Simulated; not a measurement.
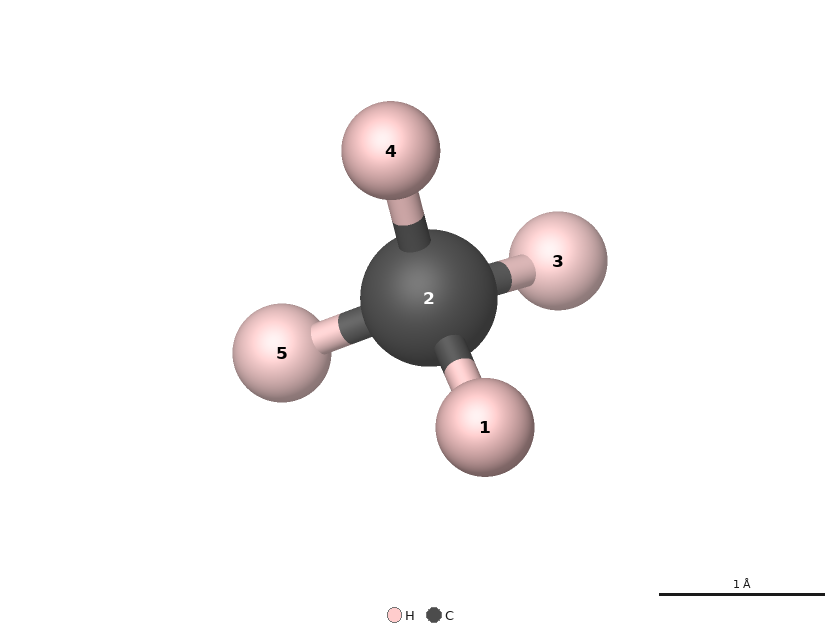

Orthographic view with a scale bar. The geometry was computed by an optimisation with PBE0-D4/def2-TZVP.

Write Cartesian coordinates in Å in the frame of the picture: x to the right, y up, z towards the viewer, origin at the mean of the atomic positions.

```xyz
5
CH4
H    0.34  -0.79   0.67
C    0.00   0.00   0.00
H    0.78   0.23  -0.72
H   -0.23   0.90   0.58
H   -0.89  -0.33  -0.53
```

Timing: the PBE0-D4/def2-TZVP relaxation behind this (5 atoms in its input) took 1.2 s of wall time on 2 threads (processor not recorded). The program was a development build.
